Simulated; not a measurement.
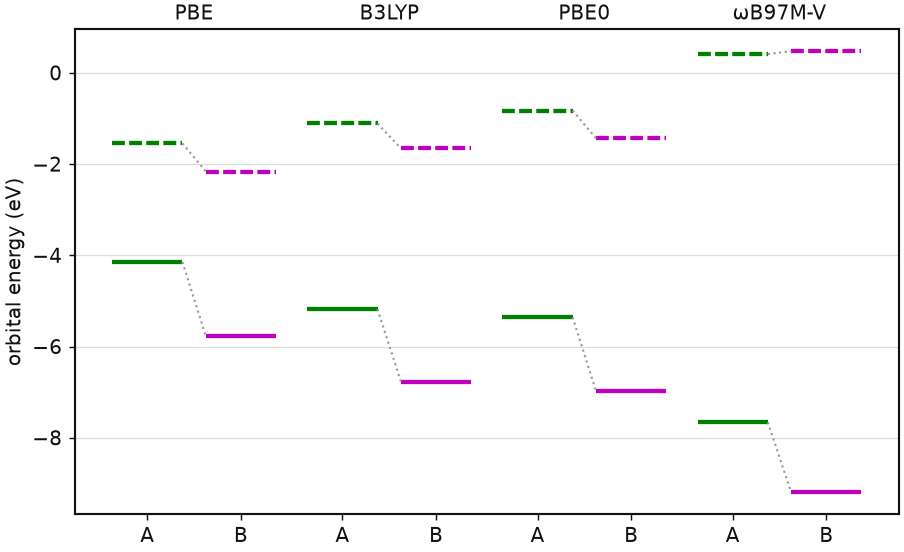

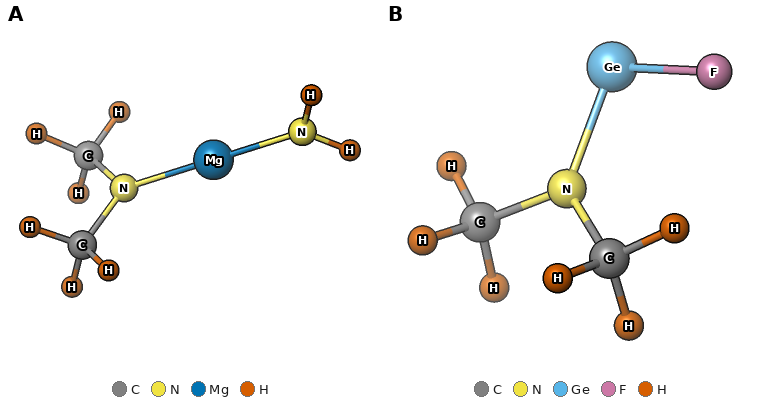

One change: A, C₂H₈MgN₂ (SMILES C[N](C)[Mg][NH2]), becomes B, C₂H₆FGeN (SMILES C[N](C)[Ge][F]). MgNH₂ (bound through Mg) on N is replaced by GeF (bound through Ge). HOMO (solid) and LUMO (dashed) computed in def2-TZVPP at PBE0-D4/def2-TZVP geometries, both minima by their frequencies, gas phase. Empty levels above zero depend strongly on the basis.

What does the change do to HOMO and LUMO?

Answer. PBE: the HOMO falls by 1.63 eV, the LUMO falls by 0.62 eV, and the separation goes from 2.60 to 3.61 eV. B3LYP: the HOMO falls by 1.59 eV, the LUMO falls by 0.55 eV, and the separation goes from 4.07 to 5.11 eV. PBE0: the HOMO falls by 1.63 eV, the LUMO falls by 0.61 eV, and the separation goes from 4.53 to 5.55 eV. ωB97M-V: the HOMO falls by 1.54 eV, the LUMO rises by 0.06 eV, and the separation goes from 8.08 to 9.67 eV.

Do the functionals agree on the effect?

Answer. Not on every direction; the HOMO shift lies between −1.63 and −1.54 eV and the LUMO shift between −0.62 and 0.06 eV, while the separations themselves differ by up to 6.1 eV between functionals.

Known limits of this run: one conformer of each flexible molecule.
